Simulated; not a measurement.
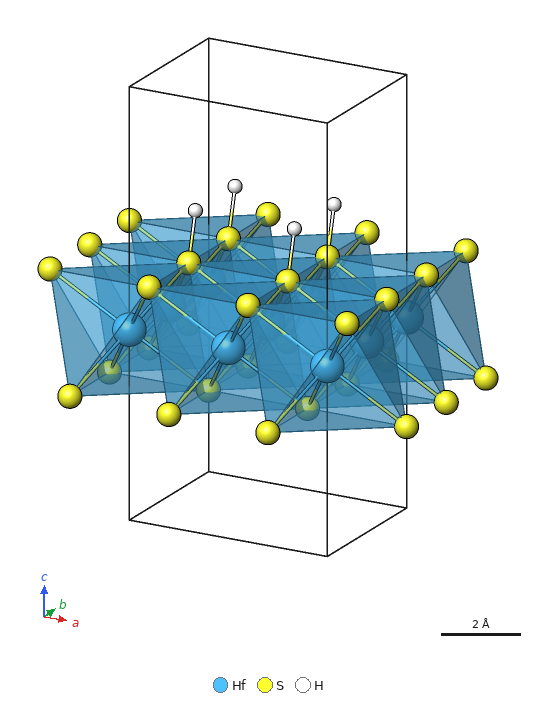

*The structure as given in the input (polyhedral view of the 2 × 2 repeat of the cell, with the vacuum cut short, seen slightly off an axis; polyhedra are completed across the faces of the cell). An atom can appear more than once, as a periodic image.*

## Geometry relaxation, with input and output: HfHS₂ (part 1 of 3)

The run: geometry relaxation of HfHS₂ (slab, 4 atoms in the cell). Method and program: DFT PBE+D3(BJ), scalar-relativistic, plane waves, PAW, PAW set soft_1, spin-polarised.

The input holds or restrains some coordinates. Forces given for the steps count only the free coordinates.

## Input
```yaml
crystal:
  lattice:
    - [3.6184393595, 0.0, 0.0]
    - [-1.8092196798, 3.1336604074, 0.0]
    - [0.0, 0.0, 18.4110910432]
  atoms:
    - { symbol: Hf, position: [0.0, 0.0, 0.2963184261] }
    - { symbol: S, position: [0.3333333333, 0.6666666667, 0.3753765069] }
    - { symbol: S, position: [0.6666666667, 0.3333333333, 0.2172603454] }
    - { symbol: H, position: [0.3333333333, 0.8333333333, 0.4428919357], spin: 1.0 }
basis:
  ecutwfc: 420
kpoints:
  mp_grid: { grid: [9, 9, 1] }
hamiltonian:
  xc: pbe
  pseudopotentials: { kind: paw, paw: { folder: soft_1 } }
  dispersion: d3bj
scf:
  occupations: { method: gaussian, width: 0.05 }
output:
  forces: true
  eigenvalues: true
  populations: true
magnetization:
  spin_polarized: true
relax:
  adjacent_minimum: "off"
  f_tol: 0.025
  max_steps: 16
  constraints: [{ sites: [0, 1, 2] }, { sites: [3], fix: xy }]
efield:
  axis: 3
  dipole_correction: true
  ramp_width: 0.04
```

Run on 1 thread of Arm Neoverse V1, 24 GiB of memory available, shared host.

Command:
```bash
dft run input.yaml --threads 1 --pin off --max-ram 3072MiB --backend cpu --events-out ev --progress --plain --runs-dir out
```

## What the program printed
```
Engine: dft, aarch64-unknown-linux-gnu
Pseudopotentials: kind: paw
Pseudopotential: Hf, paw, valence charge 26, recommended cutoff 420 eV (normal), [file]
Pseudopotential: S, paw, valence charge 6, recommended cutoff 420 eV (normal), [file]
Pseudopotential: H, paw, valence charge 1, recommended cutoff 420 eV (normal), [file]
Functional definition: PBE
  parameter kappa = 0.804
  parameter beta = 0.06672455060314922
  exchange = pbe_x(kappa = kappa, mu = beta*pi^2/3)
  correlation = pbe_c(beta = beta)
Crystal: 4 atoms, lattice volume = 208.763 Å³
Basis set: ecut = 420 eV, 4045 PW (Γ), exchange–correlation on 50×50×250 points (8 copies of the dense FFT grid, shifted against one another)
Bands: 24, of which v1, the nominal top of the filled ones, is band 20 counted from 1 (19 counted from 0)
Symmetry: 1 space group operations
k-points: 41 of 81 (time reversal used)
Non-local potential: Hf, projectors of the file, l = 0: 3, l = 1: 2, l = 2: 2, l = 3: 3
Non-local potential: S, projectors of the file, l = 0: 2, l = 1: 2, l = 2: 1
Non-local potential: H, projectors of the file, l = 0: 2, l = 1: 1
PAW form: soft (Blöchl's): semilocal exchange-correlation on the pseudo side does not see the compensation charge
PAW one-centre angular grid: Hf, 590 points (default); XC on 64 Gauss nodes
PAW one-centre angular grid: S, 110 points (default); XC on 64 Gauss nodes
PAW one-centre angular grid: H, 110 points (default); XC on 64 Gauss nodes
Initial density: superposition of atomic densities (neutral atoms: chi_scale 0, normalization atom)
Starting moments: Σ|m| = 1 μB on 1 of 4 sites
Initial wavefunctions: pseudopotential atomic-orbital guess
Functional: x = pbe(κ = 0.804, μ = 0.2195149727645171), c = pbe(β = 0.06672455060314922)
SCF iter   1: F=—  HF=-17546.507075 eV  |F-HF|=—  |Δ(HF+E_count)|=         —  Δρ=1.87e-2 (↑1.70e-2 ↓1.87e-2)  dr2=3.64e0  dr2_m=2.31e-1  M=0.296 μB ∫|m|=0.427 μB  β_m=0.30  ethr=3.10e-3  p=-0.000 e·Å  D=-2.26e-6 V/Å  ΔV_dip=0.00 eV  dr2_dipole=5.73e-1  V_vac-E_F(+/−)=5.42/5.42 eV  ⟨swp⟩=10.1  Hψ=12148  notcnv=0
efield: sawtooth ramp at fractional position 0.8101 (placed from the atoms, in the widest stretch of the axis that holds none; the zero of the levels goes with the place), width 0.0400; the density the first Hamiltonian is built on has a dipole p = -0.000 e·Å; the dipole correction subtracts the counter field D = -2.26e-6 V/Å, which shifts the + side's vacuum level by +0.00 eV against the − side's; the planar-averaged density in the ramp window peaks in size at 4.1e-6 e/Å³
preconditioner: auto → LDOS  [metal: Δε(μ)=0.005 eV  Ē_g=11.812 eV  σ=0.050 eV  W_gap=0.06  n_scr=30 (ndim 8)  ℏωp=14.3 eV  f_vac=0.630  D(μ)=2.52/eV (n_scr^D=8)]
spin=Collinear: LDOS preconditioning applied to the charge; magnetization (m = ρ↑ − ρ↓) channel mixes plain (no charge-response kernel on spin).
SCF iter   2: F=—  HF=-17546.325473 eV  |F-HF|=—  |Δ(HF+E_count)|=   1.82e-1  Δρ=1.42e-2 (↑1.23e-2 ↓1.42e-2)  dr2=1.94e0  dr2_m=1.50e-1  M=0.244 μB ∫|m|=0.344 μB  β_m=0.30  ethr=3.10e-3  p=0.018 e·Å  D=1.55e-2 V/Å  ΔV_dip=-0.29 eV  dr2_dipole=4.01e-1  V_vac-E_F(+/−)=4.84/5.13 eV  ⟨swp⟩=2.4  Hψ=3287  notcnv=0  defer=26  κ⁻¹=1.0e0(r=1)
SCF iter   3: F=—  HF=-17546.072398 eV  |F-HF|=—  |Δ(HF+E_count)|=   2.53e-1  Δρ=8.03e-3 (↑7.92e-3 ↓8.03e-3)  dr2=3.20e-1  dr2_m=8.92e-2  M=0.251 μB ∫|m|=0.325 μB  β_m=0.30  ethr=3.10e-3  p=0.082 e·Å  D=7.14e-2 V/Å  ΔV_dip=-1.32 eV  dr2_dipole=1.01e-1  V_vac-E_F(+/−)=3.37/4.69 eV  ⟨swp⟩=3.8  Hψ=4511  notcnv=0  defer=26  κ⁻¹=7.8e-3(r=2)
SCF iter   4: F=—  HF=-17546.108364 eV  |F-HF|=—  |Δ(HF+E_count)|=   3.60e-2  Δρ=5.87e-3 (↑5.87e-3 ↓5.23e-3)  dr2=3.25e-2  dr2_m=5.26e-2  M=0.267 μB ∫|m|=0.320 μB  β_m=0.30  ethr=8.21e-4  p=0.143 e·Å  D=1.24e-1 V/Å  ΔV_dip=-2.29 eV  dr2_dipole=6.19e-3  V_vac-E_F(+/−)=2.66/4.94 eV  ⟨swp⟩=3.1  Hψ=3370  notcnv=0  defer=26  κ⁻¹=4.0e-3(r=3)
SCF iter   5: F=—  HF=-17546.148137 eV  |F-HF|=—  |Δ(HF+E_count)|=   3.98e-2  Δρ=4.41e-3 (↑4.41e-3 ↓4.03e-3)  dr2=1.08e-2  dr2_m=3.18e-2  M=0.250 μB ∫|m|=0.293 μB  β_m=0.30  ethr=8.33e-5  p=0.157 e·Å  D=1.36e-1 V/Å  ΔV_dip=-2.51 eV  dr2_dipole=1.32e-3  V_vac-E_F(+/−)=2.56/5.07 eV  ⟨swp⟩=2.2  Hψ=3329  notcnv=0  defer=24  κ⁻¹=1.0e-3(r=4)
SCF iter   6: F=—  HF=-17546.172083 eV  |F-HF|=—  |Δ(HF+E_count)|=   2.39e-2  Δρ=3.25e-3 (↑3.25e-3 ↓3.14e-3)  dr2=1.27e-3  dr2_m=1.92e-2  M=0.237 μB ∫|m|=0.272 μB  β_m=0.30  ethr=2.76e-5  p=0.169 e·Å  D=1.47e-1 V/Å  ΔV_dip=-2.70 eV  dr2_dipole=5.29e-6  V_vac-E_F(+/−)=2.45/5.16 eV  ⟨swp⟩=2.4  Hψ=3613  notcnv=0  defer=24  κ⁻¹=1.5e-4(r=5)
SCF iter   7: F=—  HF=-17546.185962 eV  |F-HF|=—  |Δ(HF+E_count)|=   1.39e-2  Δρ=2.51e-3 (↑2.50e-3 ↓2.51e-3)  dr2=6.43e-4  dr2_m=1.19e-2  M=0.220 μB ∫|m|=0.250 μB  β_m=0.94  ethr=3.25e-6  p=0.169 e·Å  D=1.47e-1 V/Å  ΔV_dip=-2.70 eV  dr2_dipole=9.77e-5  V_vac-E_F(+/−)=2.47/5.17 eV  ⟨swp⟩=2.6  Hψ=3675  notcnv=0  defer=20
Mixer restart at iter 7: flushing history
spin-set hold released at iteration 7 (site moments contracting): the magnetisation degrees of freedom join the quasi-Newton model from the next iteration; the mixer history was flushed
SCF iter   8: F=—  HF=-17546.205263 eV  |F-HF|=—  |Δ(HF+E_count)|=   1.93e-2  Δρ=9.42e-4 (↑9.38e-4 ↓9.42e-4)  dr2=1.21e-3  dr2_m=1.52e-3  M=0.176 μB ∫|m|=0.193 μB  β_m=0.38  ethr=1.65e-6  p=0.170 e·Å  D=1.47e-1 V/Å  ΔV_dip=-2.71 eV  dr2_dipole=2.37e-4  V_vac-E_F(+/−)=2.45/5.16 eV  ⟨swp⟩=3.2  Hψ=4815  notcnv=0  defer=20
density mixer auto → msr1: a metal under ldos (density of states about μ 0.69 of a free-electron gas's, 30 screened modes)
SCF iter   9: F=—  HF=-17546.208584 eV  |F-HF|=—  |Δ(HF+E_count)|=   3.32e-3  Δρ=4.57e-4 (↑4.32e-4 ↓4.57e-4)  dr2=1.08e-3  dr2_m=2.73e-4  M=0.144 μB ∫|m|=0.154 μB  β_m=0.69  ethr=1.65e-6  p=0.171 e·Å  D=1.48e-1 V/Å  ΔV_dip=-2.73 eV  dr2_dipole=2.50e-4  V_vac-E_F(+/−)=2.44/5.16 eV  ⟨swp⟩=3.1  Hψ=3757  notcnv=0  defer=18
SCF iter  10: F=—  HF=-17546.210021 eV  |F-HF|=—  |Δ(HF+E_count)|=   1.44e-3  Δρ=2.04e-4 (↑1.69e-4 ↓2.04e-4)  dr2=4.02e-4  dr2_m=5.03e-5  M=0.098 μB ∫|m|=0.102 μB  β_m=0.84  ethr=1.65e-6  p=0.173 e·Å  D=1.50e-1 V/Å  ΔV_dip=-2.76 eV  dr2_dipole=1.17e-4  V_vac-E_F(+/−)=2.41/5.17 eV  ⟨swp⟩=2.5  Hψ=3638  notcnv=0  defer=18
SCF iter  11: F=—  HF=-17546.210295 eV  |F-HF|=—  |Δ(HF+E_count)|=   2.74e-4  Δρ=1.16e-4 (↑1.02e-4 ↓1.16e-4)  dr2=7.85e-5  dr2_m=1.56e-5  M=0.058 μB ∫|m|=0.060 μB  β_m=0.86  ethr=1.03e-6  p=0.175 e·Å  D=1.51e-1 V/Å  ΔV_dip=-2.79 eV  dr2_dipole=1.76e-5  V_vac-E_F(+/−)=2.39/5.18 eV  ⟨swp⟩=2.0  Hψ=3383  notcnv=0  defer=18
SCF iter  12: F=—  HF=-17546.210389 eV  |F-HF|=—  |Δ(HF+E_count)|=   9.37e-5  Δρ=5.87e-5 (↑5.87e-5 ↓5.83e-5)  dr2=1.58e-5  dr2_m=4.11e-6  M=0.032 μB ∫|m|=0.033 μB  β_m=0.83  ethr=4.01e-8  p=0.176 e·Å  D=1.52e-1 V/Å  ΔV_dip=-2.80 eV  dr2_dipole=9.75e-7  V_vac-E_F(+/−)=2.38/5.18 eV  ⟨swp⟩=11.5  Hψ=12877  notcnv=0
SCF iter  13: F=—  HF=-17546.210406 eV  |F-HF|=—  |Δ(HF+E_count)|=   1.71e-5  Δρ=3.77e-5 (↑3.77e-5 ↓3.39e-5)  dr2=3.94e-6  dr2_m=1.69e-6  M=0.023 μB ∫|m|=0.024 μB  β_m=0.91  ethr=4.01e-8  p=0.176 e·Å  D=1.52e-1 V/Å  ΔV_dip=-2.80 eV  dr2_dipole=7.93e-10  V_vac-E_F(+/−)=2.37/5.18 eV  ⟨swp⟩=8.5  Hψ=9613  notcnv=0
SCF iter  14: F=—  HF=-17546.210419 eV  |F-HF|=—  |Δ(HF+E_count)|=   1.27e-5  Δρ=2.57e-5 (↑2.57e-5 ↓2.18e-5)  dr2=3.18e-6  dr2_m=6.60e-7  M=0.015 μB ∫|m|=0.016 μB  β_m=0.80  ethr=1.01e-8  p=0.176 e·Å  D=1.52e-1 V/Å  ΔV_dip=-2.81 eV  dr2_dipole=2.31e-7  V_vac-E_F(+/−)=2.37/5.18 eV  ⟨swp⟩=8.7  Hψ=9232  notcnv=0
SCF iter  15: F=—  HF=-17546.210422 eV  |F-HF|=—  |Δ(HF+E_count)|=   3.13e-6  Δρ=1.48e-5 (↑1.48e-5 ↓1.35e-5)  dr2=8.24e-7  dr2_m=3.10e-7  M=0.011 μB ∫|m|=0.011 μB  β_m=0.81  ethr=8.15e-9  p=0.176 e·Å  D=1.53e-1 V/Å  ΔV_dip=-2.81 eV  dr2_dipole=1.63e-7  V_vac-E_F(+/−)=2.37/5.18 eV  ⟨swp⟩=7.0  Hψ=8569  notcnv=0
SCF iter  16: F=—  HF=-17546.210425 eV  |F-HF|=—  |Δ(HF+E_count)|=   2.46e-6  Δρ=9.05e-6 (↑9.05e-6 ↓8.41e-6)  dr2=2.18e-7  dr2_m=1.21e-7  M=0.007 μB ∫|m|=0.007 μB  β_m=0.91  ethr=2.11e-9  p=0.176 e·Å  D=1.53e-1 V/Å  ΔV_dip=-2.81 eV  dr2_dipole=4.98e-8  V_vac-E_F(+/−)=2.37/5.18 eV  ⟨swp⟩=6.2  Hψ=7932  notcnv=0
SCF iter  17: F=—  HF=-17546.210426 eV  |F-HF|=—  |Δ(HF+E_count)|=   1.38e-6  Δρ=4.70e-6 (↑4.49e-6 ↓4.70e-6)  dr2=2.02e-7  dr2_m=2.46e-8  M=0.003 μB ∫|m|=0.003 μB  β_m=0.93  ethr=5.58e-10  p=0.176 e·Å  D=1.53e-1 V/Å  ΔV_dip=-2.81 eV  dr2_dipole=3.76e-8  V_vac-E_F(+/−)=2.37/5.18 eV  ⟨swp⟩=5.9  Hψ=7521  notcnv=0
SCF iter  18: F=-17546.210426 eV  HF=-17546.210426 eV  |F-HF|=9.01e-9  |Δ(HF+E_count)|=   2.64e-7  Δρ=2.12e-6 (↑2.12e-6 ↓1.86e-6)  dr2=3.06e-8  dr2_m=4.04e-9  M=0.001 μB ∫|m|=0.001 μB  ethr=5.17e-10  p=0.176 e·Å  D=1.52e-1 V/Å  ΔV_dip=-2.81 eV  dr2_dipole=4.12e-9  V_vac-E_F(+/−)=2.37/5.18 eV  ⟨swp⟩=4.5  Hψ=6861  notcnv=0
WARN: the starting moments were not kept: the SCF closed with an absolute magnetisation of 9.7e-4 μB, where they sum to 1 μB in size (1 site). That is at most 0.1 of that sum. Measured as dr2_m measures the in/out step, that magnetisation stands 7.6e-8 eV from none, at or under the dr2_threshold of 1.6e-5 eV: it is no larger than a step whose dr2_m would equal this threshold. The system may hold no moment; this SCF shows only that its start led to no more than that. To try another start: raise the starting moments (crystal.atoms[].spin, magnetization.per_species, magnetization.initial_magnetization, or on a non-collinear deck that types none of these the spinor_matrix: blocks that start its atoms; where the total moment is fixed, keep their sum and leave initial_magnetization as it is; typed ones take the place of any that the run laid by itself, positive ones on a crystal's lanthanoids without a Hubbard term where scf.initial_density.shell_occupations: [] is typed) or, if the notice of its spin-set hold's release reads "site moments contracting" or "site moments show no strong build", lengthen the hold (scf.mixing.spin_hold: { on: { confirm: 4 } }). Each may lead to a state that holds a moment. A second SCF, from the converged charge density, with the starting moments and any scf.initial_density.shell_occupations laid on it anew, would have followed, and was not run: the deck does not ask for one (magnetization.retry_lost_moments is false, the default). To let it run, set magnetization.retry_lost_moments: true and run the deck again, where that key's refused combinations let it; where memory then withholds it, that run's warning says so.
SCF 1 converged in 18 iterations: F = -17546.210426 eV  dr2 = 3.06e-8
  greatest PAW one-centre occupation: 0.998 electrons in one spin orbital (limit 2), on the Hf atom at site 0 (counted from 0), in its partial waves of l = 0
relax step   1: F+E_penalty+E_count = -17546.21042627 eV  Δ(F+E_penalty+E_count) = +0.000e0 eV  max|allowed force component| = 1.690e-1 eV/Å  Δτ_max = 0.0000 Å  (18 SCF iters, dr2 threshold 1.56e-5 eV, accepted)
Initial density: handed on by an earlier stage of this run
Starting moments: Σ|m| = 1 μB on 1 of 4 sites; this step starts from the density that it was given
Initial wavefunctions: those handed on with the density
iter 1 solved again at ethr=3.00e-7 eV; its pass at ethr=3.10e-3 eV (dr2=1.17e-4 eV) is discarded
```
